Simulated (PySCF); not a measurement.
C5H6F2OSi (SMILES FC(F)OC1=CC=C[SiH2]1)

```yaml
atoms:
  - { symbol: F, position_ang: [3.7090, -0.1601, 0.1957] }
  - { symbol: C, position_ang: [2.5041, 0.2667, -0.2089] }
  - { symbol: F, position_ang: [2.5725, 1.6237, -0.2146] }
  - { symbol: O, position_ang: [1.5816, -0.1941, 0.6587] }
  - { symbol: C, position_ang: [0.2551, -0.1080, 0.2898] }
  - { symbol: C, position_ang: [-0.2584, 0.5254, -0.7723] }
  - { symbol: C, position_ang: [-1.7060, 0.4258, -0.8875] }
  - { symbol: C, position_ang: [-2.3541, -0.2686, 0.0584] }
  - { symbol: Si, position_ang: [-1.1225, -0.9328, 1.3190] }
  - { symbol: H, position_ang: [2.3476, -0.0568, -1.2564] }
  - { symbol: H, position_ang: [0.2961, 1.0926, -1.5053] }
  - { symbol: H, position_ang: [-2.1942, 0.9119, -1.7201] }
  - { symbol: H, position_ang: [-3.4247, -0.3814, 0.0471] }
  - { symbol: H, position_ang: [-1.2320, -0.3492, 2.6523] }
  - { symbol: H, position_ang: [-0.9785, -2.3870, 1.3222] }
```

Geometry: GFN2-xTB.

Method: CAM-B3LYP/def2-SVPD, SCF density, gas phase (PySCF).

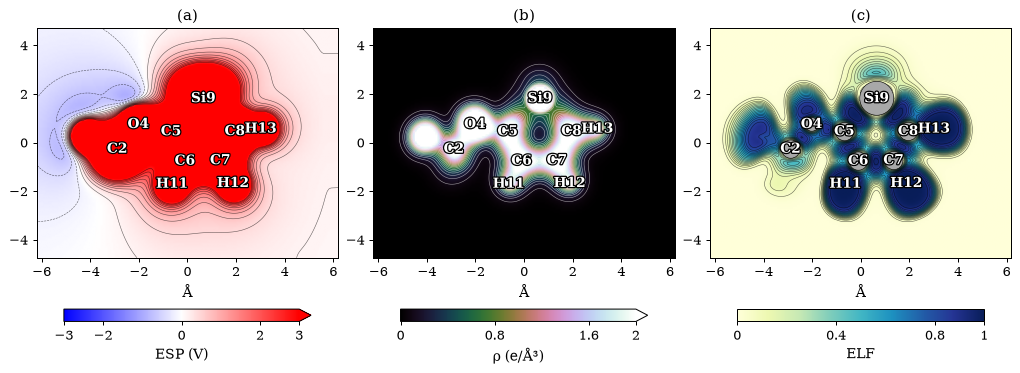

Figure 1. (a) molecular electrostatic potential; (b) electron density; (c) ELF on the plane of atoms C7, C8 and H13. Grey discs cover the atomic cores in the ELF map.

**Read the bonding off the picture.**

The plane passes through C, O, Si and H nuclei. C–C (1.34 Å): ρ at the midpoint is about 2.3 e/Å³; the ELF peaks at about 0.95 between the atoms: a multiple bond. C–O (1.35 Å): ρ is about 2.5 e/Å³ halfway, with its minimum of 2.1 e/Å³ about 0.5 Å from C; the ELF peaks at about 0.90 between the atoms: a shared but strongly polarised pair. C–Si (1.88 Å): the density is about 0.95 e/Å³ at the midpoint; the ELF peaks at about 0.95 between the atoms (localised, covalent bonding). C–H (1.08 Å): ρ at the midpoint is about 2 e/Å³; the ELF climbs to about 1 towards the hydrogen, as it does in any bond to H; a covalent bond by its length. C–C (1.46 Å): the density is about 1.9 e/Å³ at the midpoint; the ELF peaks at about 0.95 between the atoms, as expected for localised, covalent bonding. The ELF also peaks beside F1 and O4, away from the bonds: lone-pair regions. In this plane, outside the dense part of the molecule, the potential is most negative (−0.9 V) near O4.

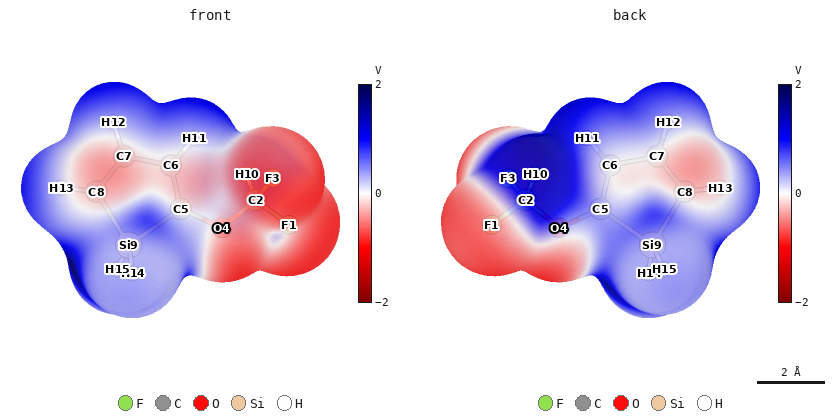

Figure 2. The electrostatic potential painted on the density surface at 0.002 e/bohr³, seen from the front and from behind; red is negative and blue positive.

**Which sites attract a positive test charge, and which a negative one?**

A positive charge is drawn to the negative regions and a negative charge to the positive ones. The most negative region (about −0.8 V) lies over F1, F3 and O4, the most positive (about +1.7 V) over Si9.

The TDDFT CAM-B3LYP/def2-SVPD run behind this (15 atoms in its input) took 3.1 min of wall time on one thread of Intel Xeon at 2.5 GHz, with a peak memory of 1.1 GiB. The host was shared with other jobs.
